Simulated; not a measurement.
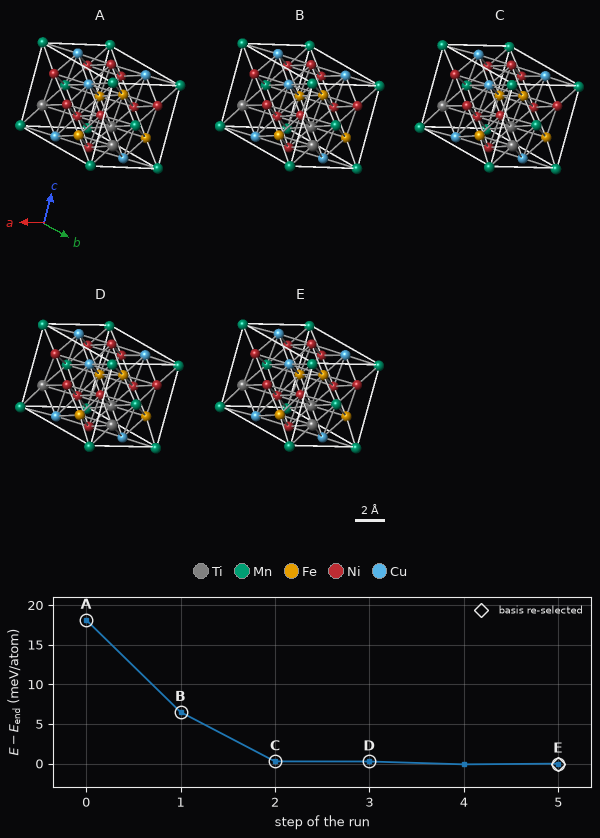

Frames of a relaxation of crystalline Ti2Mn2Fe3Cu3Ni6 (a generated structure, set up in P1) (coarse preliminary run), marked on the history of the run. A ball-and-stick model of the cell of the calculation, seen from a free direction.

Case: elements placed on the fcc lattice with unlike neighbours.

The calculation used an electronic-structure code, DFT PBE, scalar-relativistic, plane waves, PAW.

The input:
```yaml
crystal:
  lattice:
    - [-3.64305302, 3.64305302, -3.64305302]
    - [3.64305302, 3.64305302, 3.64305302]
    - [3.64305302, -3.64305302, -3.64305302]
  atoms:
    - { symbol: Ti, position: [0.75676611, 0.0016508076, 0.2531250678] }
    - { symbol: Ti, position: [0.2609242668, 0.5090456077, 0.2578718004] }
    - { symbol: Mn, position: [0.5014517008, 0.0009937459, 0.5047160954], spin: -4.0 }
    - { symbol: Mn, position: [0.0051330436, 0.0038530323, 0.0047409487], spin: -4.0 }
    - { symbol: Fe, position: [0.2455556175, 0.2496711604, 0.4983109534], spin: 4.0 }
    - { symbol: Fe, position: [0.50034808, 0.7465263592, 0.7524916135], spin: 4.0 }
    - { symbol: Fe, position: [0.9988935929, 0.751027199, 0.2488860244], spin: 4.0 }
    - { symbol: Ni, position: [0.2511015406, 0.9998155529, 0.7497251447], spin: 2.0 }
    - { symbol: Ni, position: [0.0001297606, 0.2408730928, 0.7439215782], spin: 2.0 }
    - { symbol: Ni, position: [0.000200571, 0.503735203, 0.5007236051], spin: 2.0 }
    - { symbol: Ni, position: [0.4942208582, 0.2469642734, 0.2490917867], spin: 2.0 }
    - { symbol: Ni, position: [0.7505520679, 0.7508988226, 0.4982836661], spin: 2.0 }
    - { symbol: Ni, position: [0.506492503, 0.5031931158, 0.9972483864], spin: 2.0 }
    - { symbol: Cu, position: [0.7500851427, 0.4955289164, 0.7461635027] }
    - { symbol: Cu, position: [0.7523056299, 0.2606435544, 0.0052887565] }
    - { symbol: Cu, position: [0.249579623, 0.7495996246, 0.9966702169] }
  symmetry: { detect: false }
basis:
  ecutwfc: 420
kpoints:
  mp_grid: { grid: [3, 3, 3], shift: [0.0, 0.0, 0.0] }
hamiltonian:
  xc: pbe
scf:
  occupations: { method: gaussian, width: 0.1 }
  lower_state_search: "off"
output:
  forces: true
  stress: true
  eigenvalues: true
  populations: true
magnetization:
  spin_polarized: true
relax:
  adjacent_minimum: "off"
  f_tol: 0.04
  max_steps: 50
  cell: { stress_tol: 0.3 }
```

Launched with:
```bash
dft run input.yaml --threads 4 --pin off --max-ram 9216MiB --backend cpu --events-out ev --progress --plain --runs-dir out
```

### Describe the path.

After 4 accepted moves (5 points after the start) the energy has fallen by 18.1 meV per atom. The largest force component goes from 1.1 to 0.023 eV/Å. The pressure goes from −2.16 to 0.00 GPa. The SCF was repeated once at an unchanged geometry on a basis and grid sized afresh for the cell, which shifted the energy by 0.1 meV per atom at most. The atom that moves furthest relative to the cell is Mn4 (0.12 Å roughly along [−1 −2 −3]). Largest moves by element: Mn 0.12 Å, Fe 0.10 Å, Ni 0.04 Å, Cu 0.04 Å, Ti 0.04 Å. The drawn cell changes as follows: a 6.310 → 6.280 Å (−0.5 %), b 6.310 → 6.273 Å (−0.6 %), c 6.310 → 6.285 Å (−0.4 %), α 109.5° → 109.3°, β 109.5° → 110.8°, γ 109.5° → 108.2°; the volume changes by −1.4 %. Some distances before and after: Mn4–Fe5 2.543 → 2.723 Å, Mn3–Fe5 2.600 → 2.453 Å, Mn4–Ni12 2.609 → 2.464 Å, Fe5–Ni13 2.571 → 2.452 Å. The space group stays P1 (No. 1). Cost: 12 min on 4 threads of Intel(R) Xeon(R) Processor @ 2.50GHz (Skylake/Cascade Lake), on a shared host, peak memory 1.7 GiB. From step 0 to 1: Mn4 moves most (0.05 Å), volume −0.9 %, energy −11.6 meV per atom. From step 1 to 2: Mn4 moves most (0.08 Å), volume −0.6 %, energy −6.2 meV per atom. From step 2 to 3: Ti1 moves most (0.03 Å), volume +0.3 %, energy 0.0 meV per atom. From step 3 to 5: energy −0.3 meV per atom.

```json
{"step": "0", "E − E(0), meV/atom": "0.00", "largest force component, eV/Å": "1.1001", "pressure, GPa": "-2.16", "volume, Å³/atom": "12.087", "note": ""}
{"step": "1", "E − E(0), meV/atom": "-11.63", "largest force component, eV/Å": "0.6092", "pressure, GPa": "-0.85", "volume, Å³/atom": "11.974", "note": ""}
{"step": "2", "E − E(0), meV/atom": "-17.86", "largest force component, eV/Å": "0.1035", "pressure, GPa": "0.29", "volume, Å³/atom": "11.897", "note": ""}
{"step": "3", "E − E(0), meV/atom": "-17.87", "largest force component, eV/Å": "0.0574", "pressure, GPa": "-0.14", "volume, Å³/atom": "11.929", "note": ""}
{"step": "4", "E − E(0), meV/atom": "-18.24", "largest force component, eV/Å": "0.0233", "pressure, GPa": "-0.01", "volume, Å³/atom": "11.919", "note": ""}
{"step": "5", "E − E(0), meV/atom": "-18.14", "largest force component, eV/Å": "0.0233", "pressure, GPa": "0.00", "volume, Å³/atom": "11.919", "note": "same geometry, new basis"}
```
